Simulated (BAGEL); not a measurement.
# BClO (SMILES O=BCl): levels of theory compared

Aim: a comparison of 4 runs (HF/def2-TZVPP, B3LYP/def2-TZVPP, PBE0/def2-TZVPP, RI-MP2/def2-TZVPP) of BClO. 

Program for the calculation: BAGEL 1.2.2.

10 further runs of the same task are left out: 8 that didn't finish, 2 set aside as unsound or not needed.

### 1 Starting point

BClO: 3 atoms, total charge 0, spin state singlet. As SMILES, `O=BCl`. Geometry: relaxed at GFN2-xTB.

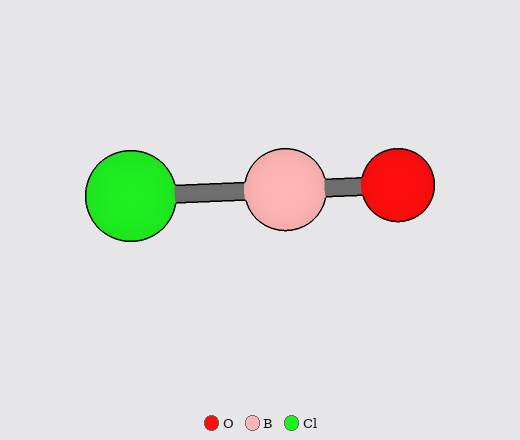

Viewed from a chosen angle; oxygen red, boron pink, chlorine green.

### 2 A single-point energy at HF/def2-TZVPP (density fitting with qzvpp-jkfit) (run 1)

The input, job.json:

```json
{ "bagel": [

{
  "title": "molecule",
  "basis": "tzvpp",
  "df_basis": "qzvpp-jkfit",
  "angstrom": true,
  "geometry": [
    { "atom": "O", "xyz": [    1.019560,    0.606200,    0.626990 ] },
    { "atom": "B", "xyz": [    0.113080,    0.066620,    0.069470 ] },
    { "atom": "Cl", "xyz": [   -1.132640,   -0.672810,   -0.696460 ] }
  ]
},
{
  "title": "hf"
},
{
  "title": "print",
  "file": "orbitals.molden",
  "orbitals": true
}

]}
```

Launch:

```console
BAGEL_NUM_THREADS=1 BAGEL job.json > job.out
```

Log:

```text
* using 1 threads per process

  ===============================================================
  ===============================================================

  *** Geometry ***

  { "atom" : "O", "xyz" : [      1.926689,      1.145552,      1.184839 ] },
  { "atom" : "B", "xyz" : [      0.213690,      0.125894,      0.131279 ] },
  { "atom" : "Cl", "xyz" : [     -2.140379,     -1.271427,     -1.316119 ] },

  Number of auxiliary basis functions:      280

  Since a DF basis is specified, we compute 2- and 3-index integrals:
    o Being stored without compression. Storage requirement is 0.024 GB

  Number of basis functions:      104
  Number of electrons      :       30

    * METHOD: MOLECULE                             0.09

  *** RHF ***

  === Nuclear Repulsion ===
    70.6031021432

      * DIIS with orbital gradients will be used.

  === RHF iteration (tzvpp) ===
      0       -558.91626570          0.02775541           0.04
      1       -558.96704978          0.02711158           0.03
      2       -559.17887972          0.00148625           0.03
      3       -559.18027135          0.00039376           0.03
      4       -559.18039499          0.00013393           0.03
      5       -559.18040890          0.00004134           0.03
      6       -559.18041007          0.00001299           0.03
      7       -559.18041016          0.00000256           0.03
      8       -559.18041017          0.00000151           0.03
      9       -559.18041017          0.00000043           0.03
     10       -559.18041017          0.00000010           0.03
     11       -559.18041017          0.00000004           0.03
     12       -559.18041017          0.00000001           0.03
     13       -559.18041017          0.00000000           0.03
    * SCF iteration converged.

    * Permanent dipole moment:
           (    0.971882,     0.578644,     0.597760) a.u.

    * METHOD: HF                                   0.56

    * METHOD: PRINT                                0.02

  ===============================================================
```

Run time: 0.85 s. Hardware: 1 thread of Arm Neoverse V2, shared host.

### 3 The energy at B3LYP/def2-TZVPP (density fitting with qzvpp-jkfit) (run 2)

The input, dft.json:

```json
{ "bagel" : [

{
  "title" : "molecule",
  "basis" : "tzvpp",
  "df_basis" : "qzvpp-jkfit",
  "angstrom" : true,
  "geometry" : [
    { "atom" : "O", "xyz" : [    1.019560,    0.606200,    0.626990 ] },
    { "atom" : "B", "xyz" : [    0.113080,    0.066620,    0.069470 ] },
    { "atom" : "Cl", "xyz" : [   -1.132640,   -0.672810,   -0.696460 ] }
  ]
},
{
  "title" : "ks",
  "xc_func" : "b3lyp"
},
{
  "title" : "print",
  "file" : "orbitals.molden",
  "orbitals" : true
}

]}
```

Launch:

```console
BAGEL_NUM_THREADS=1 BAGEL dft.json > dft.out
```

Log:

```text
* using 1 threads per process

  ===============================================================
  ===============================================================

  *** Geometry ***

  { "atom" : "O", "xyz" : [      1.926689,      1.145552,      1.184839 ] },
  { "atom" : "B", "xyz" : [      0.213690,      0.125894,      0.131279 ] },
  { "atom" : "Cl", "xyz" : [     -2.140379,     -1.271427,     -1.316119 ] },

  Number of auxiliary basis functions:      280

  Since a DF basis is specified, we compute 2- and 3-index integrals:
    o Being stored without compression. Storage requirement is 0.024 GB

  Number of basis functions:      104
  Number of electrons      :       30

    * METHOD: MOLECULE                             0.09

  *** Kohn-Sham DFT ***

    * Removing 3862 points whose weight is below 1.00e-10
    * Grid points: 40856

  === Nuclear Repulsion ===
    70.6031021432

       - DIIS with orbital gradients will be used.

  === KS iteration (b3lyp / tzvpp) ===
      0       -374.44461810          0.46642328           0.16
      1       -316.01273171          0.31315381           0.16
      2       -358.67221753          0.47218309           0.16
      3       -493.80405051          0.31100548           0.16
      4       -506.42491940          0.29807641           0.15
      5       -507.11272573          0.29598158           0.16
      6       -522.85950811          0.24750814           0.15
      7       -516.36286301          0.23691588           0.15
      8       -554.81848204          0.09573384           0.15
      9       -559.20393201          0.05658176           0.15
     10       -559.67803051          0.05171081           0.15
     11       -560.41586991          0.00558503           0.15
     12       -560.42292735          0.00288101           0.15
     13       -560.42508005          0.00038602           0.16
     14       -560.42514529          0.00009774           0.15
     15       -560.42514678          0.00005237           0.15
     16       -560.42514772          0.00002106           0.15
     17       -560.42514786          0.00000336           0.15
     18       -560.42514787          0.00000035           0.15
     19       -560.42514787          0.00000007           0.15
     20       -560.42514787          0.00000002           0.15
     21       -560.42514787          0.00000001           0.15
    * SCF iteration converged.

    * Permanent dipole moment:
           (    0.856199,     0.509631,     0.526594) a.u.

    * METHOD: KS                                   3.57

    * METHOD: PRINT                                0.02

  ===============================================================
```

Wall time 3.9 s (1 thread of Arm Neoverse V2, shared host); peak memory 0.23 GiB.

Run 3 isn't shown in full; the table further down has it.

### 4 A single-point energy at RI-MP2/def2-TZVPP (density fitting with qzvpp-jkfit) (run 4)

The input, calc.json:

```json
{ "bagel" : [

{
  "title" : "molecule",
  "basis" : "tzvpp",
  "df_basis" : "qzvpp-jkfit",
  "angstrom" : true,
  "geometry" : [
    { "atom" : "O", "xyz" : [       1.019560,       0.606200,       0.626990 ] },
    { "atom" : "B", "xyz" : [       0.113080,       0.066620,       0.069470 ] },
    { "atom" : "Cl", "xyz" : [      -1.132640,      -0.672810,      -0.696460 ] }
  ]
},

{ "title" : "hf" },

{ "title" : "mp2", "ncore" : 7 }

]}
```

Launch:

```console
BAGEL_NUM_THREADS=1 BAGEL calc.json > calc.out
```

Log:

```text
* using 1 threads per process

  ===============================================================
  ===============================================================

  *** Geometry ***

  { "atom" : "O", "xyz" : [      1.926689,      1.145552,      1.184839 ] },
  { "atom" : "B", "xyz" : [      0.213690,      0.125894,      0.131279 ] },
  { "atom" : "Cl", "xyz" : [     -2.140379,     -1.271427,     -1.316119 ] },

  Number of auxiliary basis functions:      280

  Since a DF basis is specified, we compute 2- and 3-index integrals:
    o Being stored without compression. Storage requirement is 0.024 GB

  Number of basis functions:      104
  Number of electrons      :       30

    * METHOD: MOLECULE                             0.09

  *** RHF ***

  === Nuclear Repulsion ===
    70.6031021432

      * DIIS with orbital gradients will be used.

  === RHF iteration (tzvpp) ===
      0       -558.91626570          0.02775541           0.03
      1       -558.96704978          0.02711158           0.03
      2       -559.17887972          0.00148625           0.03
      3       -559.18027135          0.00039376           0.03
      4       -559.18039499          0.00013393           0.03
      5       -559.18040890          0.00004134           0.03
      6       -559.18041007          0.00001299           0.03
      7       -559.18041016          0.00000256           0.03
      8       -559.18041017          0.00000151           0.03
      9       -559.18041017          0.00000043           0.03
     10       -559.18041017          0.00000010           0.03
     11       -559.18041017          0.00000004           0.03
     12       -559.18041017          0.00000001           0.03
     13       -559.18041017          0.00000000           0.03
    * SCF iteration converged.

    * Permanent dipole moment:
           (    0.971882,     0.578644,     0.597760) a.u.

    * METHOD: HF                                   0.54

  *** RHF ***

  === Nuclear Repulsion ===
    70.6031021432

      * DIIS with orbital gradients will be used.

  === RHF iteration (tzvpp) ===
      0       -559.18041017          0.00000000           0.03
    * SCF iteration converged.

    * Permanent dipole moment:
           (    0.971882,     0.578644,     0.597760) a.u.

  === DF-MP2 calculation ===

    * freezing 7 orbitals
    * 3-index integral transformation done
    * assembly done

      MP2 correlation energy:   -0.5071991849      0.02

      MP2 total energy:       -559.6876093527

    * METHOD: MP2                                  0.09

  ===============================================================
```

Run time: 0.89 s. Hardware: 1 thread of Arm Neoverse V2, shared host.

### 5 All runs side by side

```csv
run,level,frozen core orbitals,energy (Eh),dipole moment (D),HOMO energy (eV),LUMO energy (eV),wall time
1,HF/def2-TZVPP (density fitting with qzvpp-jkfit),–,-559.180410,3.25,-13.55,2.63,0.85 s
2,B3LYP/def2-TZVPP (density fitting with qzvpp-jkfit),–,-560.425148,2.86,-9.64,-0.25,3.9 s
3,PBE0/def2-TZVPP (density fitting with qzvpp-jkfit),–,-560.138304,2.86,-9.92,0.10,3.9 s
4,RI-MP2/def2-TZVPP (density fitting with qzvpp-jkfit),7,-559.687609,–,–,–,0.89 s
```

### 6 Results

```
                                          quantity          value
                               run 4: total energy  -559.68761 Eh
run 4: correlation energy (7 core orbitals frozen)     -507.2 mEh
```

Over runs 1, 2, 3 the dipole moment (its size) runs from 2.86 D (PBE0/def2-TZVPP) to 3.25 D (HF/def2-TZVPP). Over runs 1, 2, 3 the HOMO–LUMO gap runs from 9.39 eV (B3LYP/def2-TZVPP) to 16.18 eV (HF/def2-TZVPP). Exact exchange widens orbital gaps. Totals of different functionals can't be ranked against each other. All runs together took 9.6 s, the longest 3.9 s.
